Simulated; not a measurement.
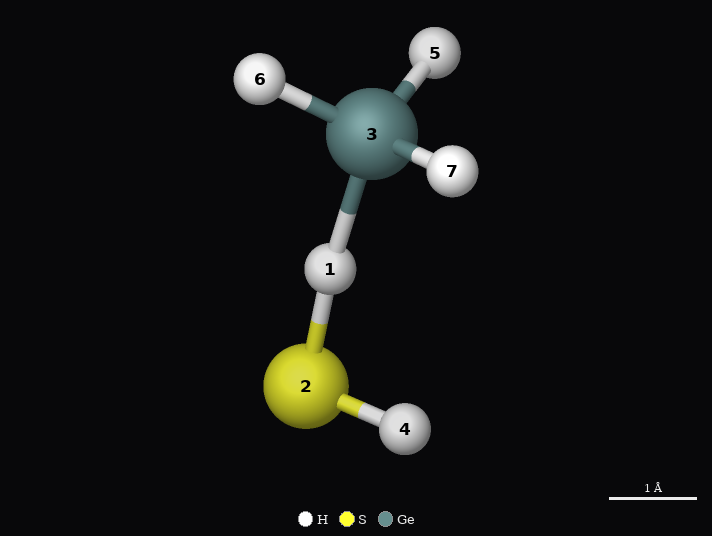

The picture comes from a calculation with the program.

The view is orthographic, and the bar gives the scale. State: neutral, doublet. Geometry: start.

Reconstruct the coordinates (Å) as seen: x to the right, y up, z towards the viewer, origin at the mean of the atomic positions.

```xyz
7
GeH5S
H   -0.41  -0.60  -0.51
S   -0.69  -1.95  -1.18
Ge   0.07   0.96   0.41
H    0.45  -2.44  -0.65
H    0.80   1.90  -0.57
H   -1.22   1.59   0.94
H    1.00   0.53   1.56
```

Run time: the PBE0-D4/def2-SVP run behind this (7 atoms in its input) needed 24 s of wall time on 4 threads of Arm Neoverse V2. The host was shared, so the time is rough. The program was a development build.
